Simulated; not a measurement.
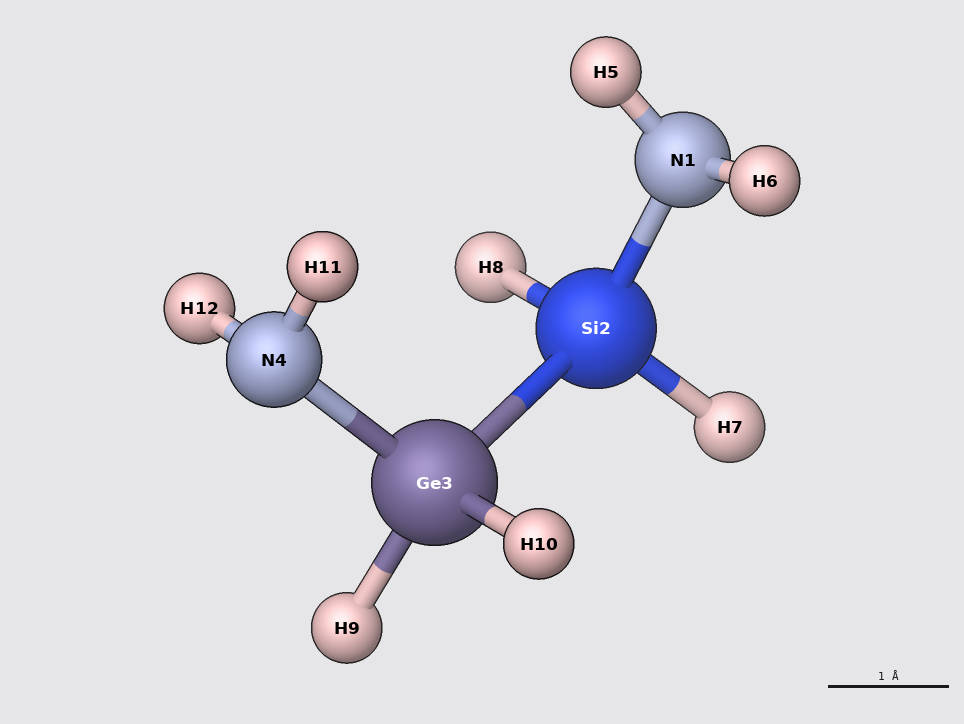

The atoms are numbered. Computed geometry: PBE-D4/def2-SVP optimisation. No frequency run is at hand to confirm it as a minimum.

Q: What is the geometry at Si2?

A: Si2 has 4 neighbours (N1 at 1.76, Ge3 at 2.42, H7 at 1.51, H8 at 1.51 Å); the arrangement is tetrahedral.

Q: How are the neighbours of atom 4 arranged?

A: N4 has 3 neighbours (Ge3 at 1.88, H11 at 1.03, H12 at 1.03 Å); the arrangement is trigonal pyramidal.

Q: Describe the coordination of atom 3.

A: Ge3 has 4 neighbours (Si2 at 2.42, N4 at 1.88, H9 at 1.56, H10 at 1.56 Å); the arrangement is tetrahedral.

Q: What is the dihedral angle N1–Si2–Ge3–N4?

A: 56° in size, that is gauche.

Time and hardware: the run behind this (12 atoms in its input) took 12 s on 4 threads of AMD EPYC 7B13. The host was shared, so the time is rough. The program was a development build.
